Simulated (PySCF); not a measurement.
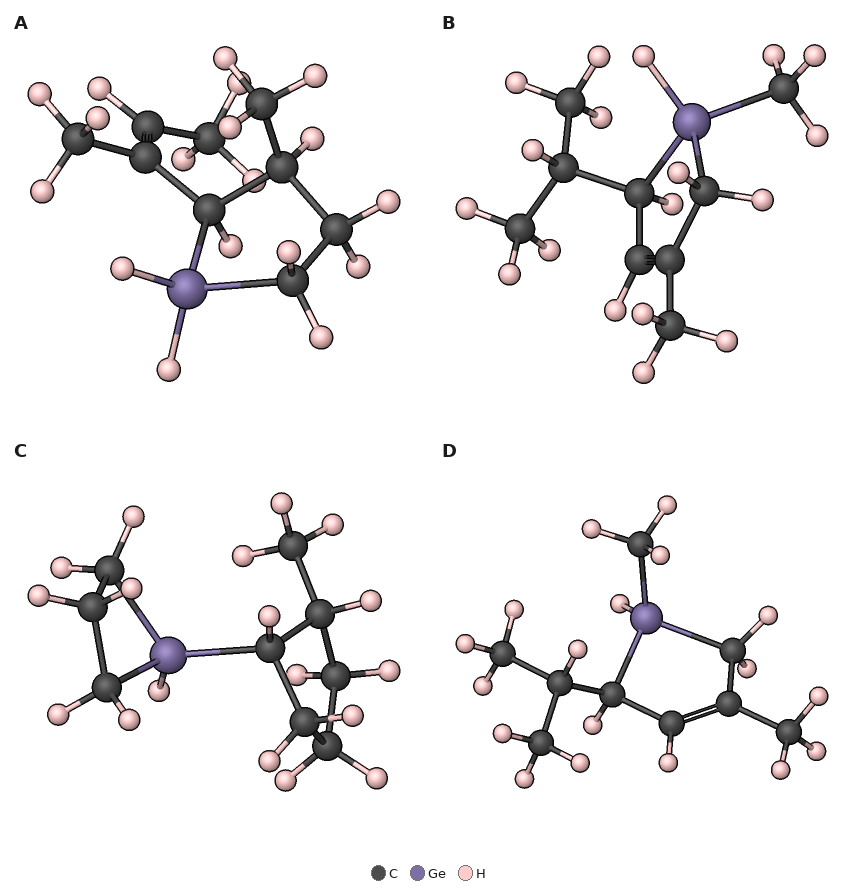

(Drawn from a calculation with PySCF.)

Match each picture to its SMILES.
(1) CC1=C[C@@H](C(C)C)[Ge@@H]([CH3])[CH2]1
(2) C/C=C(/C)[C@@H]1[GeH2][CH2]C[C@@H]1C
(3) C[C@@H]1CCC[C@@H]1[GeH]1[CH2]C[CH2]1
(4) CC1=C[C@@H](C(C)C)[Ge@H]([CH3])[CH2]1

A is (2), B is (4), C is (3), D is (1).

Run times: 4 timed runs behind this (inputs of 28 atoms) needed 9.5 to 20 min of wall time each, on one thread of AMD EPYC. The hosts were shared with other jobs, which can slow a run.
